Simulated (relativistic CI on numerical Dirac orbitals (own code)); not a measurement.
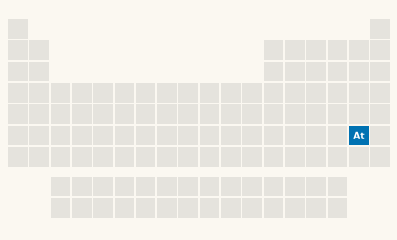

The place of astatine in the periodic table.

Relativistic CI calculation for At³⁺

System: At³⁺.
Method: Dirac-Coulomb-Breit CI, KLI orbitals optimised for each configuration, model QED (radiative potential, 1s self-energy scaled to tabulated hydrogen-like ionisation energies), numerical settings as typed (relativistic CI on numerical Dirac orbitals, in-house).

**Outcome**

| quantity | value |
| --- | --- |
| outcome | not converged |
| hardware | 1 CPU thread, shared host |

**What went wrong**

This input holds a deliberate fault: speed of light. The run did not meet its convergence test, so its last values are not results. To bear in mind: SCF of 1s2 2s2 2p6 3s2 3p6 3d10 4s2 4p6 4d10 4f14 5s2 5p6 5d10 6s2 6p2 stopped: an orbital could not be found.

**Input file**
```
atom At  Z=85  charge=3  electrons=82
nucleus A=210  rms_radius_fm=5.5391
hamiltonian dirac-coulomb  breit=on  qed=on  c_scale=0.4
orbitals kli  potential=per-configuration
slater_scale 1
correlation none
mixing on
grid step=0.0125 r_max=64.9
scf mixing=0.4 start=green max_iterations=97 tolerance=2e-08 node_fill=0.05
configurations
  [Xe] 4f14 5d10 6s2 6p2
  [Xe] 4f14 5d10 6s 6p3
  [Xe] 4f14 5d10 6s2 6p 6d
  [Xe] 4f14 5d10 6p4
  [Xe] 4f14 5d10 6s2 6d2
end
```

The run was one of a batch that the task file lists, launched with:
```bash
python <driver script> task.json out
```

The program writes its results to a structured record and prints no log; tables and figures of this report are taken from that record.
